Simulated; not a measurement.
Run report: C$_{2}$H$_{2}$S, single-point calculation

C$_{2}$H$_{2}$S, computed with revPBE0/pcseg-1, RKS, dispersion D3(BJ)-ATM.

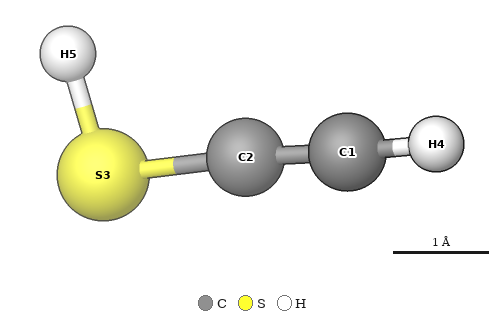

*The input geometry (ball-and-stick view, seen at a tilt; atoms are numbered from 1 in the order of the input).*

Bond lengths as drawn: C–C 1.20 Å, C–H 1.05 Å, C–S 1.70 Å and H–S 1.34 Å.

### Input file
```yaml
crystal:
  periodic: [false, false, false]
  atoms:
    - symbol: C
      position_ang: [0.759010, 0.175280, -0.268290]
    - symbol: C
      position_ang: [1.933300, 0.119050, -0.508140]
    - symbol: S
      position_ang: [3.584760, -0.070210, -0.850280]
    - symbol: H
      position_ang: [-0.266500, 0.261570, -0.056600]
    - symbol: H
      position_ang: [3.850140, 1.240210, -0.847200]
basis:
  gaussian:
    orbitals: pcseg-1.json
    ghost_atoms: [{symbol: C, position_ang: [-3.306300, -0.591700, 0.851360]}, {symbol: N, position_ang: [-2.437800, 0.061940, 0.515960]}, {symbol: H, position_ang: [-4.116600, -1.196140, 1.163190]}]
magnetization:
  spin_polarized: false
hamiltonian:
  xc: {name: revPBE0}
  dispersion: d3bjatm
```

Launch command:
```bash
dft run in.yaml --threads 1 --pin off --max-ram 2610MiB --events-out events.jsonl --progress --plain --runs-dir runs
```

### What the program printed
```
Functional definition: revPBE0
  name "revPBE0"
  parameter a = 0.25
  parameter kappa = 1.245
  parameter beta = 0.06672455060314922
  exchange = (1 - a)*pbe_x(kappa = kappa, mu = beta*pi^2/3) + a*exact_x
  correlation = pbe_c(beta = beta)
903 factors; their error is unknown
mean field evaluation 1: about -12931.3796 eV, gradient 4.0e1 eV
mean field evaluation 2: about -12928.8748 eV, gradient 4.9e1 eV
mean field evaluation 4: about -12935.7418 eV, gradient 5.8e0 eV
mean field evaluation 8: about -12935.9152 eV, gradient 2.9e-2 eV
mean field -12935.91518948 eV, -475.3861149352 hartree, gradient 1.8e-5 eV, S^2 0.000000; 0 other end points of the search recorded, 0 dependent functions left out
reference -12935.91521862 eV, -475.3861160059 hartree; 15, 15 occupied and 74, 74 virtual orbitals, 903 factors
Total energy: -12936.10336761 eV, -475.3930303539 hartree
```

### Key numbers

- outcome: converged
- total energy: −475.393030 hartree
- SCF energy: −475.386116 hartree
- dispersion energy: −0.006914 hartree
- basis functions: 89
- SCF solution under orbital rotations: stable
- hardware: 1 thread of Intel Xeon @ 2.70GHz, 189 GiB of memory available, shared host
- wall time: 1.5 s
- peak memory: 0.15 GiB
